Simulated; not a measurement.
## GaPH6O: geometry relaxation

GaPH6O, computed with RKS r2SCAN-D4/def2-SVP.

The input holds or restrains some coordinates. Figures and captions count atoms from 1; the log counts them from 0 in places.

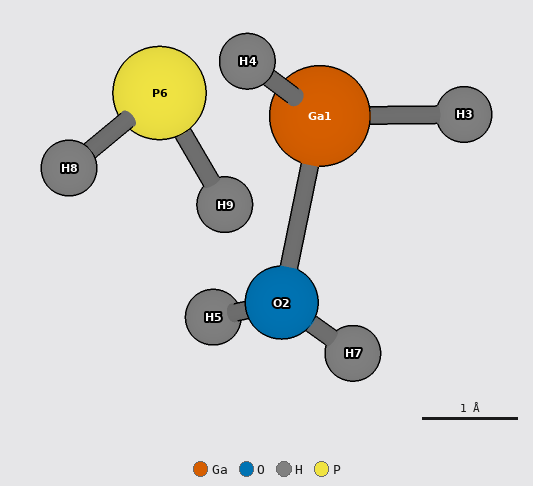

The starting structure (ball-and-stick view, seen at a tilt; atoms are numbered from 1 in the order of the input). Sticks mark near contacts. Bond lengths as drawn: Ga–H 1.56 to 1.57 Å, Ga–O 2.01 Å, H–O 0.97 Å and H–P 1.44 Å.

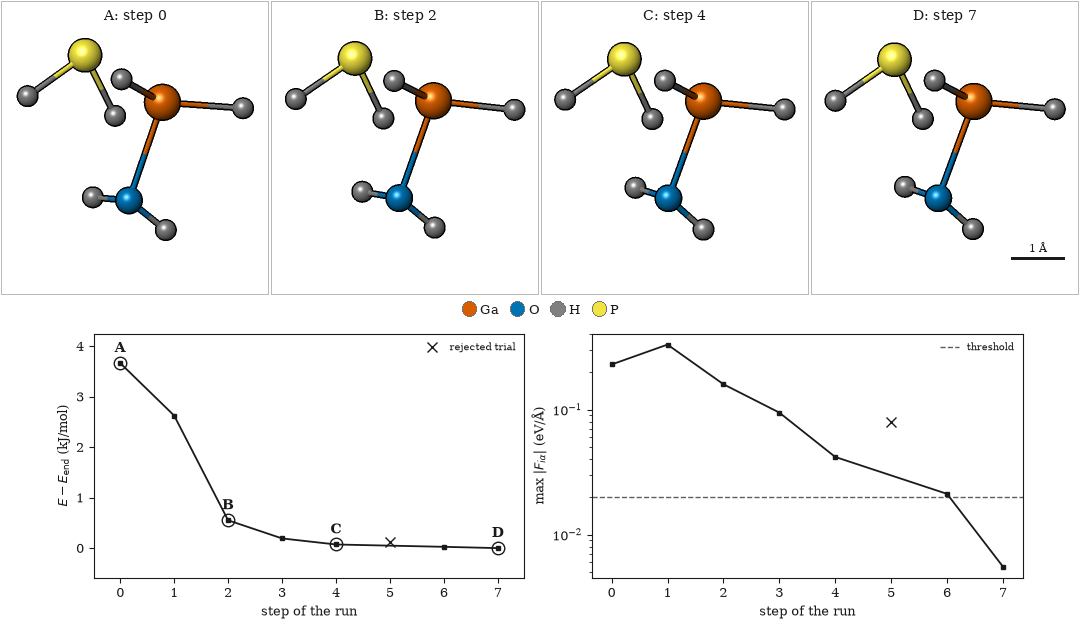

Frames of the restrained relaxation (ball-and-stick view, seen at a tilt) above the curves, on which the letters mark them (the first geometry is step 0 here and step 1 in the log).

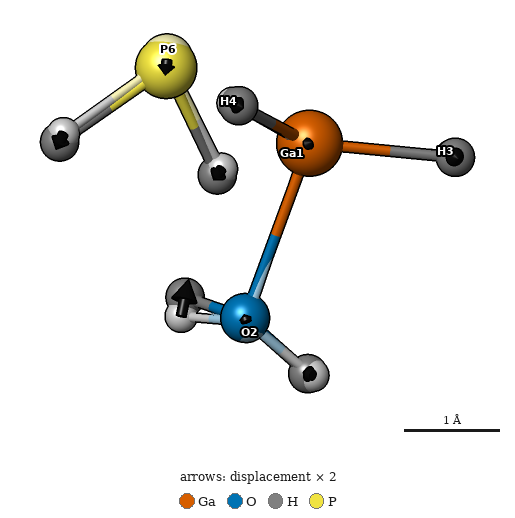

Start (faint) and end (solid) with the displacements as black arrows, magnified 2 times (ball-and-stick view, seen at a tilt). The two geometries are laid on each other by the best rigid fit. The atom that moves furthest after the best rigid fit is H5 (0.21 Å). By element the largest moves are H 0.21 Å, P 0.09 Å, O 0.05 Å, Ga 0.05 Å. Distances before and after: O2–H5 0.972 → 0.981 Å, Ga1–H3 1.567 → 1.562 Å, Ga1–H4 1.560 → 1.556 Å. Among the angles that change: Ga1–O2–H5 107.4° → 99.7°, H3–Ga1–H4 132.0° → 128.9°. Over 7 geometry steps the energy falls by 3.66 kJ/mol. The largest force component left free by the constraints goes from 0.23 to 0.0056 eV/Å. The line search rejected the trial step at point 5 (counted from 0) and went back. (Atoms are counted from 1 in the order of the input.)

These pictures come from the run below.

## Input file
```yaml
crystal:
  periodic: [false, false, false]
  atoms:
    - { symbol: Ga, position_ang: [-0.562362, 1.12788, -0.278733] }
    - { symbol: O, position_ang: [1.234316, 0.316045, -0.643285] }
    - { symbol: H, position_ang: [-1.249004, 1.035069, -1.684676] }
    - { symbol: H, position_ang: [-0.274333, 2.336336, 0.665085] }
    - { symbol: H, position_ang: [1.338341, -0.441765, -0.043148] }
    - { symbol: P, position_ang: [-1.216399, -1.257691, 1.33784] }
    - { symbol: H, position_ang: [1.304395, -0.042397, -1.542444] }
    - { symbol: H, position_ang: [0.076751, -1.058543, 1.936169] }
    - { symbol: H, position_ang: [-0.651806, -2.014735, 0.253191] }
basis:
  gaussian: { orbitals: def2-SVP }
hamiltonian:
  xc: r2scan
  dispersion: d4
output:
  forces: true
relax:
  f_tol: 0.02
  max_steps: 50
  escape_saddle: false
  constraints: [{ distance: [0, 5] }, { distance: [0, 1] }]
scf:
  lower_state_search: "off"
```

Launch command:
```bash
dft run input.yaml --threads 1 --pin off --max-ram 2560MiB --backend cpu --events-out ev --progress --plain --runs-dir out
```

## The program's output
```
The last accepted step is kept in [file] (removed where the run ends without a failure and the disk answers)
Engine: dft, aarch64-unknown-linux-gnu
Functional definition: r2SCAN
  parameter k0 = 0.174
  parameter k1 = 0.065
  parameter a1 = 4.9479
  exchange = r2scan_x(k0 = k0, k1 = k1, a1 = a1)
  correlation = r2scan_c
these checks for a lower state are left out or cut short: stability, starts, cluster_reference, orbital_swaps, neighbouring_geometries, increment
1053 factors; their error is unknown
mean field evaluation 1: about -63793.7274 eV, gradient 4.8e1 eV
mean field evaluation 2: about -63787.6073 eV, gradient 7.5e1 eV
mean field evaluation 4: about -63797.7302 eV, gradient 1.8e0 eV
mean field evaluation 8: about -63797.7464 eV, gradient 3.8e-2 eV
mean field evaluation 16: about -63797.7127 eV, gradient 1.5e-5 eV
mean field -63797.71268071 eV, -2344.5226973733 hartree, gradient 2.6e-6 eV, S^2 0.000000; 0 other end points of the search recorded, 0 dependent functions left out
the calculation of the forces begins
reference -63797.71269220 eV, -2344.5226977957 hartree; 30, 30 occupied and 64, 64 virtual orbitals, 1053 factors
relax step   1: F+E_penalty+E_count = -63797.75376524 eV  Δ(F+E_penalty+E_count) = +0.000e0 eV  max|allowed force component| = 2.296e-1 eV/Å  Δτ_max = 0.0000 Å  (15 SCF iters, accepted)
  distance Ga 0 - P 5 held at 2.954999 Å   reaction = +1.9642e0 eV/Å
  distance Ga 0 - O 1 held at 2.005000 Å   reaction = -9.7960e-1 eV/Å
these checks for a lower state are left out or cut short: stability, starts, cluster_reference, orbital_swaps, neighbouring_geometries, increment
1053 factors; their error is unknown
mean field -63797.72335927 eV, -2344.5230898030 hartree, gradient 1.3e-6 eV, S^2 0.000000; 0 other end points of the search recorded, 0 dependent functions left out
the calculation of the forces begins
reference -63797.72337081 eV, -2344.5230902272 hartree; 30, 30 occupied and 64, 64 virtual orbitals, 1053 factors
relax step   2: F+E_penalty+E_count = -63797.76453643 eV  Δ(F+E_penalty+E_count) = -1.077e-2 eV  max|allowed force component| = 3.311e-1 eV/Å  Δτ_max = 0.1745 Å  (20 SCF iters, accepted)
  distance Ga 0 - P 5 held at 2.954999 Å   reaction = +1.6017e0 eV/Å
  distance Ga 0 - O 1 held at 2.005000 Å   reaction = -9.2258e-1 eV/Å
these checks for a lower state are left out or cut short: stability, starts, cluster_reference, orbital_swaps, neighbouring_geometries, increment
1053 factors; their error is unknown
mean field evaluation 32: about -63797.7449 eV, gradient 1.7e-6 eV
mean field -63797.74490799 eV, -2344.5238817038 hartree, gradient 1.7e-6 eV, S^2 0.000000; 0 other end points of the search recorded, 0 dependent functions left out
the calculation of the forces begins
reference -63797.74491950 eV, -2344.5238821271 hartree; 30, 30 occupied and 64, 64 virtual orbitals, 1053 factors
relax step   3: F+E_penalty+E_count = -63797.78602801 eV  Δ(F+E_penalty+E_count) = -2.149e-2 eV  max|allowed force component| = 1.597e-1 eV/Å  Δτ_max = 0.0868 Å  (19 SCF iters, accepted)
  distance Ga 0 - P 5 held at 2.954999 Å   reaction = +1.7719e0 eV/Å
  distance Ga 0 - O 1 held at 2.005000 Å   reaction = -9.3620e-1 eV/Å
these checks for a lower state are left out or cut short: stability, starts, cluster_reference, orbital_swaps, neighbouring_geometries, increment
1053 factors; their error is unknown
mean field -63797.74863970 eV, -2344.5240188417 hartree, gradient 2.2e-6 eV, S^2 0.000000; 0 other end points of the search recorded, 0 dependent functions left out
the calculation of the forces begins
reference -63797.74865121 eV, -2344.5240192647 hartree; 30, 30 occupied and 64, 64 virtual orbitals, 1053 factors
relax step   4: F+E_penalty+E_count = -63797.78974946 eV  Δ(F+E_penalty+E_count) = -3.721e-3 eV  max|allowed force component| = 9.467e-2 eV/Å  Δτ_max = 0.0651 Å  (19 SCF iters, accepted)
  distance Ga 0 - P 5 held at 2.954999 Å   reaction = +1.7443e0 eV/Å
  distance Ga 0 - O 1 held at 2.005000 Å   reaction = -9.2739e-1 eV/Å
these checks for a lower state are left out or cut short: stability, starts, cluster_reference, orbital_swaps, neighbouring_geometries, increment
1053 factors; their error is unknown
mean field -63797.74987158 eV, -2344.5240641126 hartree, gradient 1.8e-6 eV, S^2 0.000000; 0 other end points of the search recorded, 0 dependent functions left out
the calculation of the forces begins
reference -63797.74988309 eV, -2344.5240645355 hartree; 30, 30 occupied and 64, 64 virtual orbitals, 1053 factors
relax step   5: F+E_penalty+E_count = -63797.79099289 eV  Δ(F+E_penalty+E_count) = -1.243e-3 eV  max|allowed force component| = 4.183e-2 eV/Å  Δτ_max = 0.0511 Å  (20 SCF iters, accepted)
  distance Ga 0 - P 5 held at 2.954999 Å   reaction = +1.7234e0 eV/Å
  distance Ga 0 - O 1 held at 2.005000 Å   reaction = -9.2343e-1 eV/Å
these checks for a lower state are left out or cut short: stability, starts, cluster_reference, orbital_swaps, neighbouring_geometries, increment
1053 factors; their error is unknown
mean field -63797.74939251 eV, -2344.5240465070 hartree, gradient 1.7e-6 eV, S^2 0.000000; 0 other end points of the search recorded, 0 dependent functions left out
the calculation of the forces begins
reference -63797.74940403 eV, -2344.5240469302 hartree; 30, 30 occupied and 64, 64 virtual orbitals, 1053 factors
relax step   6: F+E_penalty+E_count = -63797.79053382 eV  Δ(F+E_penalty+E_count) = +4.591e-4 eV  max|allowed force component| = 7.971e-2 eV/Å  Δτ_max = 0.0229 Å  (20 SCF iters, rejected (line search))
  distance Ga 0 - P 5 held at 2.954999 Å   reaction = +1.7415e0 eV/Å
  distance Ga 0 - O 1 held at 2.005000 Å   reaction = -9.3411e-1 eV/Å
these checks for a lower state are left out or cut short: stability, starts, cluster_reference, orbital_swaps, neighbouring_geometries, increment
1053 factors; their error is unknown
mean field -63797.75033037 eV, -2344.5240809727 hartree, gradient 1.7e-6 eV, S^2 0.000000; 0 other end points of the search recorded, 0 dependent functions left out
the calculation of the forces begins
reference -63797.75034188 eV, -2344.5240813956 hartree; 30, 30 occupied and 64, 64 virtual orbitals, 1053 factors
relax step   7: F+E_penalty+E_count = -63797.79147245 eV  Δ(F+E_penalty+E_count) = -4.796e-4 eV  max|allowed force component| = 2.120e-2 eV/Å  Δτ_max = 0.0109 Å  (21 SCF iters, accepted)
  distance Ga 0 - P 5 held at 2.954999 Å   reaction = +1.7281e0 eV/Å
  distance Ga 0 - O 1 held at 2.005000 Å   reaction = -9.1682e-1 eV/Å
these checks for a lower state are left out or cut short: stability, starts, cluster_reference, orbital_swaps, neighbouring_geometries, increment
1053 factors; their error is unknown
mean field evaluation 64: about -63797.7506 eV, gradient 6.4e-6 eV
mean field -63797.75056896 eV, -2344.5240897408 hartree, gradient 1.6e-6 eV, S^2 0.000000; 0 other end points of the search recorded, 0 dependent functions left out
the calculation of the forces begins
reference -63797.75058047 eV, -2344.5240901636 hartree; 30, 30 occupied and 64, 64 virtual orbitals, 1053 factors
relax step   8: F+E_penalty+E_count = -63797.79173859 eV  Δ(F+E_penalty+E_count) = -2.661e-4 eV  max|allowed force component| = 5.554e-3 eV/Å  Δτ_max = 0.0155 Å  (20 SCF iters, accepted)
  distance Ga 0 - P 5 held at 2.954999 Å   reaction = +1.7270e0 eV/Å
  distance Ga 0 - O 1 held at 2.005000 Å   reaction = -9.0478e-1 eV/Å
Total energy: -63797.79175010 eV, -2344.5256031197 hartree
Atom 0 at    -0.582026     1.166610    -0.294671 Å, force    -1.127559    -1.023899     1.082414 eV/Å
Atom 1 at     1.201104     0.306654    -0.612396 Å, force     0.806078    -0.383010    -0.140236 eV/Å
Atom 2 at    -1.225091     1.130817    -1.717831 Å, force    -0.000831    -0.000816    -0.002650 eV/Å
Atom 3 at    -0.263954     2.396464     0.603773 Å, force    -0.000848    -0.002593    -0.001348 eV/Å
Atom 4 at     1.137115    -0.444416     0.015666 Å, force    -0.000689    -0.001070     0.004393 eV/Å
Atom 5 at    -1.134939    -1.254090     1.307365 Å, force     0.324308     1.417065    -0.933841 eV/Å
Atom 6 at     1.300349    -0.097433    -1.489485 Å, force    -0.000017    -0.003208    -0.005554 eV/Å
Atom 7 at     0.159503    -1.124469     1.927694 Å, force     0.000494    -0.002127    -0.000572 eV/Å
Atom 8 at    -0.592161    -2.079939     0.259883 Å, force    -0.000935    -0.000341    -0.002606 eV/Å
Dipole moment:     0.736690    -0.040717    -0.610639 e Å
Checks for a lower state left out: stability, starts, cluster_reference, orbital_swaps, neighbouring_geometries, increment
```

## Trajectory as extended XYZ (Å, eV, eV/Å), 8 frames, from step=1 to step=8
```
9
Properties=species:S:1:pos:R:3:forces:R:3 step=1 energy=-63797.75377
Ga   -0.5624    1.1279   -0.2787   -1.4501  -1.1258   1.3109
O     1.2343    0.3160   -0.6433    0.7701  -0.1671  -0.3430
H    -1.2490    1.0351   -1.6847    0.1444   0.1012   0.0228
H    -0.2743    2.3363    0.6651    0.0529  -0.0027  -0.1522
H     1.3383   -0.4418   -0.0431   -0.0779  -0.1194   0.1380
P    -1.2164   -1.2577    1.3378    0.4221   1.5772  -1.0715
H     1.3044   -0.0424   -1.5424    0.0338  -0.0468   0.0134
H     0.0768   -1.0585    1.9362    0.0583  -0.1035   0.0498
H    -0.6518   -2.0147    0.2532    0.0465  -0.1132   0.0318
9
Properties=species:S:1:pos:R:3:forces:R:3 step=2 energy=-63797.76454
Ga   -0.6176    1.1889   -0.2820   -0.8560  -1.0990   0.9250
O     1.1516    0.3041   -0.6094    1.0251  -0.5427  -0.4309
H    -1.1947    1.1684   -1.7413   -0.0687  -0.0055   0.1074
H    -0.2385    2.4406    0.5728   -0.0961  -0.0865   0.0281
H     1.2185   -0.3960    0.0752   -0.1289   0.1101  -0.1258
P    -1.1208   -1.2698    1.2781    0.1943   1.3158  -0.7700
H     1.2064   -0.1598   -1.4682   -0.0280   0.1375   0.3311
H     0.1635   -1.1628    1.9281   -0.0256   0.0580  -0.0487
H    -0.5684   -2.1133    0.2468   -0.0161   0.1124  -0.0162
9
Properties=species:S:1:pos:R:3:forces:R:3 step=3 energy=-63797.78603
Ga   -0.5926    1.1589   -0.2816   -1.1171  -1.0956   1.1086
O     1.1918    0.3118   -0.6260    0.8885  -0.3773  -0.3205
H    -1.2157    1.1158   -1.7178    0.0060   0.0252   0.0441
H    -0.2561    2.3932    0.6099   -0.0253  -0.0302  -0.0291
H     1.2531   -0.4218    0.0171   -0.0879   0.0135   0.0022
P    -1.1630   -1.2644    1.3102    0.3318   1.4430  -0.9434
H     1.2584   -0.1007   -1.5049    0.0008   0.0245   0.1297
H     0.1267   -1.1226    1.9375    0.0048  -0.0057   0.0006
H    -0.6028   -2.0700    0.2556   -0.0016   0.0026   0.0078
9
Properties=species:S:1:pos:R:3:forces:R:3 step=4 energy=-63797.78975
Ga   -0.5887    1.1574   -0.2836   -1.1307  -1.0348   1.0765
O     1.1956    0.3072   -0.6207    0.8534  -0.3641  -0.2506
H    -1.2167    1.1270   -1.7174    0.0005   0.0000   0.0355
H    -0.2616    2.3960    0.6042   -0.0125  -0.0301  -0.0090
H     1.1945   -0.4464    0.0031   -0.0425  -0.0165   0.0221
P    -1.1538   -1.2631    1.3145    0.3391   1.4467  -0.9480
H     1.2887   -0.0839   -1.5058   -0.0075   0.0139   0.0723
H     0.1358   -1.1206    1.9416    0.0006  -0.0054   0.0028
H    -0.5939   -2.0734    0.2641   -0.0005  -0.0097  -0.0016
9
Properties=species:S:1:pos:R:3:forces:R:3 step=5 energy=-63797.79099
Ga   -0.5846    1.1593   -0.2870   -1.1339  -0.9987   1.0553
O     1.1987    0.3039   -0.6159    0.8150  -0.4350  -0.1332
H    -1.2193    1.1349   -1.7167   -0.0046  -0.0147   0.0194
H    -0.2644    2.3981    0.6006   -0.0025  -0.0215   0.0080
H     1.1455   -0.4602   -0.0020   -0.0011   0.0418  -0.0387
P    -1.1436   -1.2609    1.3138    0.3361   1.4428  -0.9456
H     1.3079   -0.0783   -1.5024   -0.0104   0.0044   0.0376
H     0.1455   -1.1189    1.9420   -0.0004  -0.0070   0.0018
H    -0.5857   -2.0776    0.2675    0.0020  -0.0121  -0.0047
9
Properties=species:S:1:pos:R:3:forces:R:3 step=6 energy=-63797.79053 accepted=F
Ga   -0.5846    1.1591   -0.2994   -1.1219  -0.9815   1.1746
O     1.2016    0.3040   -0.6133    0.8093  -0.4361  -0.1931
H    -1.2367    1.1498   -1.7160    0.0054  -0.0359  -0.0467
H    -0.2663    2.3895    0.6015    0.0049  -0.0195  -0.0052
H     1.1531   -0.4542    0.0076   -0.0246   0.0406   0.0090
P    -1.1409   -1.2557    1.3103    0.3232   1.4183  -0.9559
H     1.3107   -0.0927   -1.4935   -0.0007   0.0232   0.0188
H     0.1500   -1.1198    1.9348    0.0097   0.0069   0.0105
H    -0.5870   -2.0797    0.2679   -0.0052  -0.0161  -0.0120
9
Properties=species:S:1:pos:R:3:forces:R:3 step=7 energy=-63797.79147
Ga   -0.5834    1.1622   -0.2919   -1.1306  -1.0089   1.0823
O     1.2000    0.3048   -0.6151    0.8101  -0.4126  -0.1452
H    -1.2249    1.1366   -1.7166   -0.0016  -0.0120  -0.0005
H    -0.2634    2.3950    0.6030   -0.0005  -0.0111   0.0036
H     1.1421   -0.4538    0.0048   -0.0035   0.0212  -0.0118
P    -1.1402   -1.2579    1.3095    0.3279   1.4292  -0.9423
H     1.3060   -0.0877   -1.4971   -0.0055   0.0047   0.0158
H     0.1490   -1.1192    1.9378    0.0028  -0.0047   0.0013
H    -0.5853   -2.0799    0.2655    0.0009  -0.0057  -0.0032
9
Properties=species:S:1:pos:R:3:forces:R:3 step=8 energy=-63797.79174
Ga   -0.5820    1.1666   -0.2947   -1.1276  -1.0239   1.0824
O     1.2011    0.3067   -0.6124    0.8061  -0.3830  -0.1402
H    -1.2251    1.1308   -1.7178   -0.0008  -0.0008  -0.0027
H    -0.2640    2.3965    0.6038   -0.0008  -0.0026  -0.0013
H     1.1371   -0.4444    0.0157   -0.0007  -0.0011   0.0044
P    -1.1349   -1.2541    1.3074    0.3243   1.4171  -0.9338
H     1.3003   -0.0974   -1.4895    0.0000  -0.0032  -0.0056
H     0.1595   -1.1245    1.9277    0.0005  -0.0021  -0.0006
H    -0.5922   -2.0799    0.2599   -0.0009  -0.0003  -0.0026
```

## Summary

| quantity | value |
| --- | --- |
| outcome | converged under the restraints of the input |
| total energy | −63797.7918 eV |
| mean-field energy | −63797.7506 eV |
| largest force (length of the vector) at the end, held atoms and coordinates included | 1.869 eV/Å |
| hardware | 1 thread of Arm Neoverse V1, 24 GiB of memory available, shared host |
| wall time | 31 s |
| peak memory | 0.13 GiB |
